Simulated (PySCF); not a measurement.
## Electronic structure of C₅H₇N₂Si (SMILES [SiH2]Cc1cncnc1) (doublet) in real space

```xyz
15

Si    2.5171    0.4976    0.0718
C     1.3056   -0.8913    0.5868
C    -0.0398   -0.4141    0.1938
C    -0.8413    0.3645    1.0317
N    -2.0125    0.8457    0.6586
C    -2.4108    0.5612   -0.5695
N    -1.7478   -0.1635   -1.4544
C    -0.5778   -0.6421   -1.0747
H     2.5601    0.6860   -1.3721
H     2.2830    1.7287    0.8144
H     1.5474   -1.8229    0.0757
H     1.3547   -1.0654    1.6613
H    -0.5284    0.6035    2.0419
H    -3.3691    0.9562   -0.8786
H    -0.0448   -1.2361   -1.8086
```

Geometry: GFN2-xTB.

Method: UKS B3LYP, pcH-1 on C H N Si, non-relativistic, mean-field spin-orbit, GIAO (PySCF).

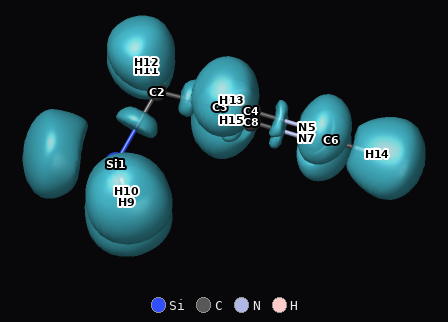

Figure 1. Isosurface of the electron localisation function at 0.85 (cyan), seen from one side. Core shells and regions of very low density are left out.

Describe the localisation domains.

Answer. The ELF exceeds this value in three regions between bonded C–C atoms (shared pairs), four regions between bonded C–N atoms (shared pairs), one region between bonded C–Si atoms (shared pairs), seven regions around hydrogen nuclei, two lobes on N, pointing away from the bonds (non-bonding electrons) and one lobe on Si, pointing away from the bonds (non-bonding electrons). Profiles from the grid: C–N (1.32 Å): the ELF peaks at about 0.90 between the atoms; a covalent bond. C–C (1.40 Å): the ELF peaks at about 0.95 between the atoms; localised, covalent bonding.

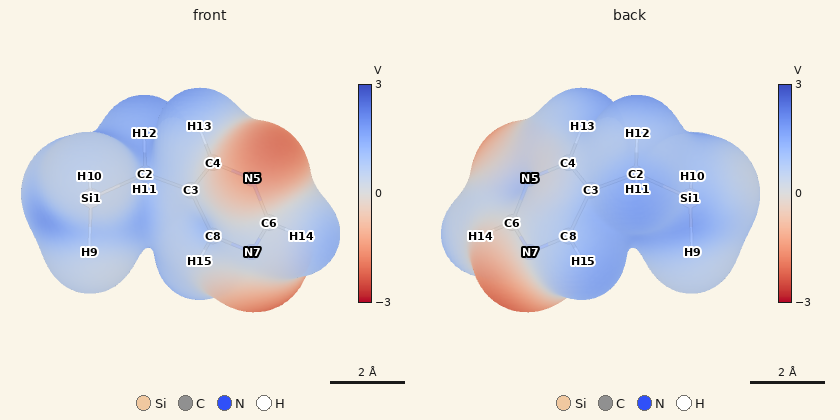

Figure 2. The electrostatic potential painted on the density surface at 0.004 e/bohr³, seen from the front and from behind; red is negative and blue positive.

Describe the electrostatic potential map.

Answer. The most negative region (about −2.0 V) lies over N5 and N7, the most positive (about +1.7 V) over Si1, H11 and H12.

The PySCF run behind this (15 atoms in its input) took 2.2 min (wall time) on one thread of Arm Neoverse N1, with a peak memory of 0.98 GiB. The host was shared with other jobs.
